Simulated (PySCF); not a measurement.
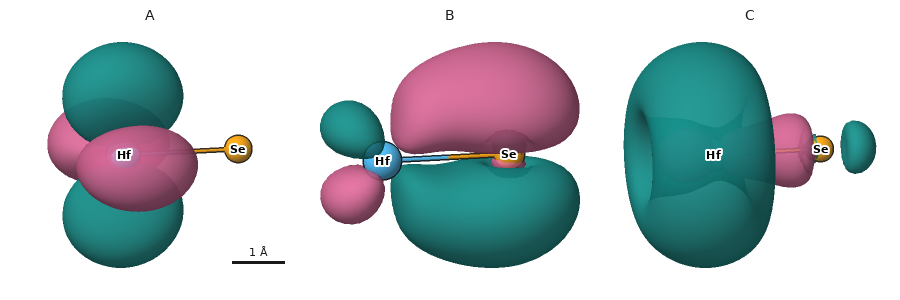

The picture shows: HfSe. Three frontier orbitals, each drawn at the value that holds 80 % of its norm (teal and pink are the two phases), in no order; of a degenerate pair one member is drawn.

Core potentials replace the inner electrons of Hf.

Theory: PySCF, PBE0/def2-TZVPP, non-relativistic Hamiltonian with scalar-relativistic core potentials where named, at a bond length of 2.303 Å.

Q: Name the orbitals and rank them from lowest to highest energy.

A: Orbital B: π, occupied, −7.12 eV; mainly on Se (75 %).
Orbital C: σ, occupied, −5.70 eV; mainly on Hf (95 %).
Orbital A: δ, empty, −2.59 eV; almost wholly on Hf.
